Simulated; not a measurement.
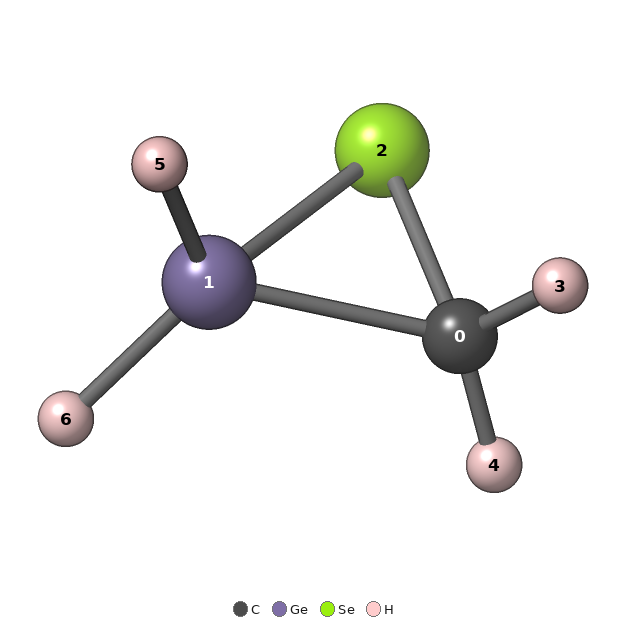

The structure as it stands in the input. Atoms are numbered from 0, in the order of the input.

Input file:

```yaml
crystal:
  periodic: [false, false, false]
  atoms:
    - {symbol: C, position_ang: [-0.639078, -0.198280, -0.717156]}
    - {symbol: Ge, position_ang: [0.670854, 0.335846, 0.589135]}
    - {symbol: Se, position_ang: [-0.531175, -1.645660, 0.665442]}
    - {symbol: H, position_ang: [-1.598348, 0.306501, -0.725475]}
    - {symbol: H, position_ang: [-0.295680, -0.520997, -1.693374]}
    - {symbol: H, position_ang: [0.302605, 1.414659, 1.605025]}
    - {symbol: H, position_ang: [2.152023, 0.239832, 0.230804]}
basis:
  gaussian: {orbitals: def2-SVP}
hamiltonian: {xc: {name: PBE}, dispersion: d3bjatm}
md: {timestep: 1 fs, n_steps: 50, ensemble: nve, temperature: 700, initial_velocities: maxwell_boltzmann, seed: 273}
```

It was started with:

```sh
dft run in.yaml --threads 2 --pin off --events-out ev --progress --plain --max-ram 4352MiB
```

Output (its end):

```
mean field -122933.59693077 eV, -4517.7263598209 hartree, gradient 1.2e-5 eV, S^2 0.000000; 1 other end points of the search recorded, 0 dependent functions left out
the calculation of the forces begins
reference -122933.59696193 eV, -4517.7263609662 hartree; 38, 38 occupied and 60, 60 virtual orbitals, 1087 factors
md step    50: t =    50.00 fs  T =   321.0 K  F+E_penalty+E_count = -122933.75000559 eV  E_kin = 0.207476 eV  conserved = -122933.54252953 eV  (28 SCF iters, 3 dispersion substeps)
Total energy: -122933.75003675 eV, -4517.7319863620 hartree
Atom 0 at    -0.680802    -0.189852    -0.690981 Å, force     2.098220    -0.836876    -1.798144 eV/Å
Atom 1 at     0.684463     0.355173     0.591422 Å, force    -0.676420    -0.788735    -0.442660 eV/Å
Atom 2 at    -0.538073    -1.665254     0.662651 Å, force    -0.472482     0.305891     0.278647 eV/Å
Atom 3 at    -1.526580     0.480203    -0.861550 Å, force    -0.630752    -0.143682     0.233930 eV/Å
Atom 4 at    -0.174078    -0.568940    -1.660728 Å, force    -0.986878     0.633488     1.050943 eV/Å
Atom 5 at     0.195375     1.494530     1.416631 Å, force    -0.001587     0.664410     0.765043 eV/Å
Atom 6 at     2.122910     0.076283     0.264566 Å, force     0.669899     0.165504    -0.087758 eV/Å
Dipole moment:     0.198321     0.372696    -0.113999 e Å
```

The run converged.

Run time: the calculation behind this (7 atoms in its input) took 80 s (wall time) on 2 threads of Arm Neoverse V1. The host was shared, so the time is rough. The program was a development build.
